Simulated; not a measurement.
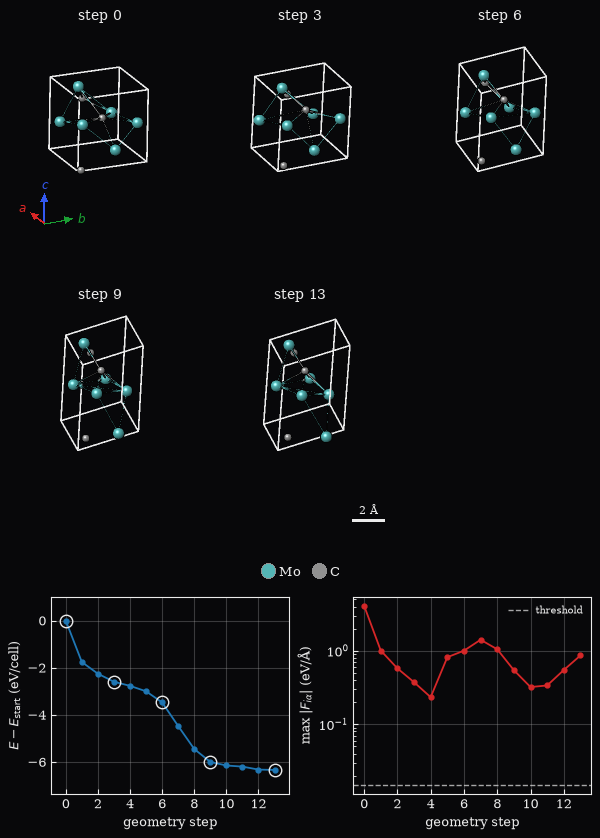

Frames of a relaxation of solid Mo3C (built on the A15_223 type) (coarse preliminary run), marked on the history of the run. A ball-and-stick model of the cell of the calculation, reduced to other axes, seen from a free direction. Lengths and directions refer to the drawn axes.

Case: A15 type (Pm-3n, No. 223); cell x1, atoms moved at random (sigma 0.15 Å) and cell strained at random (1.5 %), then relaxed without symmetry.

All numbers below come from DFT PBE, scalar-relativistic, plane waves, PAW. Settings: plane-wave cutoff 420 eV; k-point mesh 6 × 6 × 6; occupations gaussian; smearing width 0.1 eV; no spin polarisation; cell and atoms relaxed; force threshold 0.015 eV/Å; at most 120 steps.

**What happens along the run?**

The run was cut off at its time limit before the relaxation converged, so the last structure is only a point on the way. The largest move relative to the cell is that of a Mo atom, 1.27 Å along [−3 1 −3]. By element the largest moves are Mo 1.27 Å, C 0.91 Å. The drawn cell changes as follows: a 4.760 → 4.262 Å (−10.5 %), b 4.791 → 4.983 Å (+4.0 %), c 4.833 → 5.529 Å (+14.4 %), α 88.9° → 78.1°, β 89.7° → 80.8°, γ 89.1° → 69.6°; the volume changes by −2.8 %. Near-neighbour distances that change, for instance: Mo–Mo 2.693 → 4.844 Å, C–Mo 2.476 → 4.498 Å, Mo–Mo 5.068 → 3.131 Å, C–Mo 2.866 → 4.612 Å. New bonds form: Mo–Mo (4.19 → 2.92 Å), Mo–Mo (4.23 → 2.52 Å), Mo–Mo (4.35 → 2.85 Å). The space group stays P1 (No. 1). The energy falls by 6.336 eV per cell of the calculation in 13 geometry steps. The largest force component goes from 4.1 to 0.86 eV/Å. Pressure: 1.36 GPa at the start and 2.21 GPa at the end. The run took 15 min on 1 thread of Arm Neoverse V2, with other jobs on the host, peak memory 0.7 GiB. From step 0 to 3: a C atom moves most (0.43 Å), volume −1.3 %, energy −2.593 eV per cell of the calculation. From step 3 to 6: a Mo atom moves most (0.34 Å), volume +1.9 %, energy −0.878 eV per cell of the calculation. From step 6 to 9: Mo atoms move most (0.50 Å), volume −2.8 %, energy −2.525 eV per cell of the calculation. From step 9 to 13: a C atom moves most (0.41 Å), volume −0.5 %, energy −0.340 eV per cell of the calculation.

```tsv
step	E − E(0), meV/atom	largest force component, eV/Å	pressure, GPa	volume, Å³/atom
0	0.00	4.1019	1.36	13.774
1	-219.58	1.0070	2.60	13.240
2	-281.56	0.5766	3.67	13.291
3	-324.14	0.3738	2.66	13.597
4	-345.94	0.2339	0.41	13.846
5	-374.86	0.8169	0.60	13.895
6	-433.85	1.0030	0.47	13.851
7	-559.07	1.4123	2.88	13.645
8	-680.82	1.0479	4.05	13.344
9	-749.46	0.5447	0.08	13.466
10	-768.42	0.3211	-0.68	13.515
11	-774.31	0.3375	0.86	13.458
12	-790.10	0.5475	-1.94	13.607
13	-792.00	0.8630	2.21	13.392
```
